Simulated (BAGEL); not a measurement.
# [C2H6Na2]+ ((NaMe)2 ring): levels of theory compared

We compute a comparison of 3 runs (UHF/3-21G, ROHF/6-31G*, UHF/6-31G*) of [C2H6Na2]+ ((NaMe)2 ring). 

Program for the calculation: BAGEL 1.2.2.

1 further run of the same task is left out (set aside as unsound or not needed).

### Step 1. Starting point

[C2H6Na2]+: 10 atoms, total charge +1, spin state doublet. The shape comes from GFN2-xTB, which is rough for such elements, and wasn't checked as a minimum. That shape belongs to the parent species and isn't relaxed for this state.

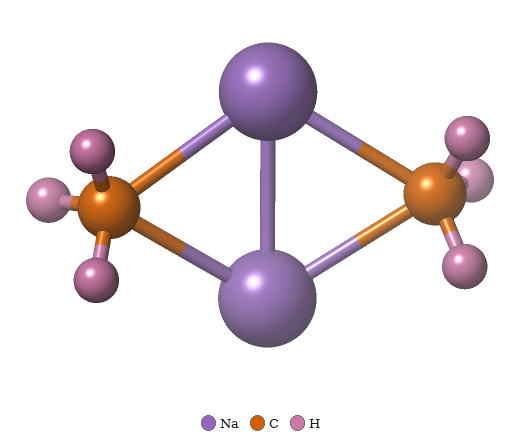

The structure, seen from a chosen angle (sodium purple, carbon orange, hydrogen pink).

### Step 2. A single-point energy at UHF/3-21G (density fitting with qzvpp-jkfit) (run 1)

hf.json

```json
{ "bagel": [

{
  "title": "molecule",
  "basis": "3-21g",
  "df_basis": "qzvpp-jkfit",
  "angstrom": true,
  "geometry": [
    { "atom": "Na", "xyz": [   -1.385570,    0.356600,   -0.081900 ] },
    { "atom": "C", "xyz": [   -0.121150,    0.068380,    2.188960 ] },
    { "atom": "Na", "xyz": [    1.417690,    0.274930,    0.065600 ] },
    { "atom": "C", "xyz": [    0.122380,   -0.066090,   -2.189170 ] },
    { "atom": "H", "xyz": [   -0.201850,    0.958730,    2.811890 ] },
    { "atom": "H", "xyz": [   -0.980200,   -0.557940,    2.451010 ] },
    { "atom": "H", "xyz": [    0.743600,   -0.482660,    2.573710 ] },
    { "atom": "H", "xyz": [    0.993530,   -0.673440,   -2.453090 ] },
    { "atom": "H", "xyz": [   -0.735510,   -0.668730,   -2.505570 ] },
    { "atom": "H", "xyz": [    0.147090,    0.790220,   -2.861440 ] }
  ]
},
{
  "title": "uhf",
  "charge": 1,
  "nopen": 1
},
{
  "title": "print",
  "file": "orbitals.molden",
  "orbitals": true
}

]}
```

Launch:

```console
BAGEL_NUM_THREADS=1 BAGEL hf.json > hf.out
```

Output:

```text
* using 1 threads per process

  ===============================================================
  ===============================================================

  *** Geometry ***

  { "atom" : "Na", "xyz" : [     -2.618348,      0.673876,     -0.154769 ] },
  { "atom" : "C", "xyz" : [     -0.228940,      0.129219,      4.136535 ] },
  { "atom" : "Na", "xyz" : [      2.679046,      0.519542,      0.123966 ] },
[... 6 lines of this table left out ...]
  { "atom" : "H", "xyz" : [      0.277960,      1.493299,     -5.407338 ] },

  Number of auxiliary basis functions:      482

  Since a DF basis is specified, we compute 2- and 3-index integrals:
    o Being stored without compression. Storage requirement is 0.012 GB

  Number of basis functions:       56
  Number of electrons      :       40

    * METHOD: MOLECULE                             0.16

  *** Open-shell HF ***

  === Nuclear Repulsion ===
   126.8804533356

      * DIIS with orbital gradients will be used.

  === UHF iteration (3-21g) ===
      0       -400.15678935          0.03567178           0.07
      1       -400.23378015          0.01278853           0.07
      2       -400.24765415          0.00554463           0.07
[... 18 lines of this table left out ...]
     21       -400.25451612          0.00000001           0.07
    * SCF iteration converged.

    * S^2 (UHF) is 0.9842

    * Permanent dipole moment:
           (   -0.007716,    -0.242931,     0.028289) a.u.

    * METHOD: UHF                                  1.69

    * METHOD: PRINT                                0.01

  ===============================================================
```

Wall time 2 s (1 thread of Arm Neoverse V2, shared host).

### Step 3. The energy at ROHF/6-31G(d) (density fitting with qzvpp-jkfit, spherical functions) (run 2)

job.json

```json
{ "bagel": [

{
  "title": "molecule",
  "basis": "6-31gs.json",
  "df_basis": "qzvpp-jkfit",
  "angstrom": "true",
  "geometry": [
    { "atom": "Na", "xyz": [   -1.385570,    0.356600,   -0.081900 ] },
    { "atom": "C", "xyz": [   -0.121150,    0.068380,    2.188960 ] },
    { "atom": "Na", "xyz": [    1.417690,    0.274930,    0.065600 ] },
    { "atom": "C", "xyz": [    0.122380,   -0.066090,   -2.189170 ] },
    { "atom": "H", "xyz": [   -0.201850,    0.958730,    2.811890 ] },
    { "atom": "H", "xyz": [   -0.980200,   -0.557940,    2.451010 ] },
    { "atom": "H", "xyz": [    0.743600,   -0.482660,    2.573710 ] },
    { "atom": "H", "xyz": [    0.993530,   -0.673440,   -2.453090 ] },
    { "atom": "H", "xyz": [   -0.735510,   -0.668730,   -2.505570 ] },
    { "atom": "H", "xyz": [    0.147090,    0.790220,   -2.861440 ] }
  ]
},
{
  "title": "rohf",
  "charge": 1,
  "nopen": 1
},
{
  "title": "print",
  "file": "orbitals.molden",
  "orbitals": "true"
}

]}
```

The basis set 6-31G* is read from a file made from the Basis Set Exchange's data (not shown).

Launch:

```console
BAGEL_NUM_THREADS=1 BAGEL job.json > job.out
```

Output:

```text
* using 1 threads per process

  ===============================================================
  ===============================================================

  *** Geometry ***

  { "atom" : "Na", "xyz" : [     -2.618348,      0.673876,     -0.154769 ] },
  { "atom" : "C", "xyz" : [     -0.228940,      0.129219,      4.136535 ] },
  { "atom" : "Na", "xyz" : [      2.679046,      0.519542,      0.123966 ] },
[... 6 lines of this table left out ...]
  { "atom" : "H", "xyz" : [      0.277960,      1.493299,     -5.407338 ] },

  Number of auxiliary basis functions:      482

  Since a DF basis is specified, we compute 2- and 3-index integrals:
    o Being stored without compression. Storage requirement is 0.022 GB

  Number of basis functions:       76
  Number of electrons      :       40

    * METHOD: MOLECULE                             0.22

  *** Open-shell HF ***

  === Nuclear Repulsion ===
   126.8804533356

      * DIIS with orbital gradients will be used.

  === ROHF iteration (6-31gs.json) ===
      0       -402.53004786          0.02803701           0.11
      1       -402.61490299          0.01079402           0.11
      2       -402.62296360          0.00464160           0.11
[... 16 lines of this table left out ...]
     19       -402.62606594          0.00000000           0.11
    * SCF iteration converged.

    * S^2 (ROHF) is 0.7500

    * Permanent dipole moment:
           (   -0.012361,    -0.358070,     0.007350) a.u.

    * METHOD: ROHF                                 2.27

    * METHOD: PRINT                                0.01

  ===============================================================
```

It took 2.7 s on 1 thread of Arm Neoverse V2, shared host; peak memory 0.1 GiB.

### Step 4. A single-point energy at UHF/6-31G(d) (density fitting with qzvpp-jkfit, spherical functions) (run 3)

calc.json

```json
{ "bagel" : [

{
  "title" : "molecule",
  "basis" : "6-31gs.json",
  "df_basis" : "qzvpp-jkfit",
  "angstrom" : true,
  "geometry" : [
    { "atom" : "Na", "xyz" : [      -1.385570,       0.356600,      -0.081900 ] },
    { "atom" : "C", "xyz" : [      -0.121150,       0.068380,       2.188960 ] },
    { "atom" : "Na", "xyz" : [       1.417690,       0.274930,       0.065600 ] },
    { "atom" : "C", "xyz" : [       0.122380,      -0.066090,      -2.189170 ] },
    { "atom" : "H", "xyz" : [      -0.201850,       0.958730,       2.811890 ] },
    { "atom" : "H", "xyz" : [      -0.980200,      -0.557940,       2.451010 ] },
    { "atom" : "H", "xyz" : [       0.743600,      -0.482660,       2.573710 ] },
    { "atom" : "H", "xyz" : [       0.993530,      -0.673440,      -2.453090 ] },
    { "atom" : "H", "xyz" : [      -0.735510,      -0.668730,      -2.505570 ] },
    { "atom" : "H", "xyz" : [       0.147090,       0.790220,      -2.861440 ] }
  ]
},

{ "title" : "uhf", "charge" : 1, "nopen" : 1 },

{ "title" : "print", "file" : "orbitals.molden", "orbitals" : true }

]}
```

The basis set 6-31G* is read from a file made from the Basis Set Exchange's data (not shown).

Launch:

```console
BAGEL_NUM_THREADS=1 BAGEL calc.json > calc.out
```

Output:

```text
* using 1 threads per process

  ===============================================================
  ===============================================================

  *** Geometry ***

  { "atom" : "Na", "xyz" : [     -2.618348,      0.673876,     -0.154769 ] },
  { "atom" : "C", "xyz" : [     -0.228940,      0.129219,      4.136535 ] },
  { "atom" : "Na", "xyz" : [      2.679046,      0.519542,      0.123966 ] },
[... 6 lines of this table left out ...]
  { "atom" : "H", "xyz" : [      0.277960,      1.493299,     -5.407338 ] },

  Number of auxiliary basis functions:      482

  Since a DF basis is specified, we compute 2- and 3-index integrals:
    o Being stored without compression. Storage requirement is 0.022 GB

  Number of basis functions:       76
  Number of electrons      :       40

    * METHOD: MOLECULE                             0.23

  *** Open-shell HF ***

  === Nuclear Repulsion ===
   126.8804533356

      * DIIS with orbital gradients will be used.

  === UHF iteration (6-31gs.json) ===
      0       -402.53004786          0.02803701           0.11
      1       -402.62502837          0.01103569           0.11
      2       -402.64293899          0.00471272           0.10
[... 18 lines of this table left out ...]
     21       -402.65136351          0.00000001           0.11
    * SCF iteration converged.

    * S^2 (UHF) is 1.0045

    * Permanent dipole moment:
           (   -0.007398,    -0.237062,     0.027133) a.u.

    * METHOD: UHF                                  2.51

    * METHOD: PRINT                                0.01

  ===============================================================
```

It took 2.9 s on 1 thread of Arm Neoverse V2, shared host; peak memory 0.1 GiB.

### Step 5. Overview of the runs

```
run                                                                level  energy (Eh)   ⟨S²⟩  wall time
  1                         UHF/3-21G (density fitting with qzvpp-jkfit)  -400.254516  0.984        2 s
  2  ROHF/6-31G* (density fitting with qzvpp-jkfit, spherical functions)  -402.626066  0.750      2.7 s
  3   UHF/6-31G* (density fitting with qzvpp-jkfit, spherical functions)  -402.651364  1.004      2.9 s
```

### Step 6. Outcome

| quantity | value |
| --- | --- |
| run 3: total energy | -402.65136 Eh |
| run 3: ⟨S²⟩ | 1.004 |

In words: Spin contamination of the reference: run 3 ⟨S²⟩ = 1.00, run 1 ⟨S²⟩ = 0.98. All runs together took 7.6 s, the longest 2.9 s.
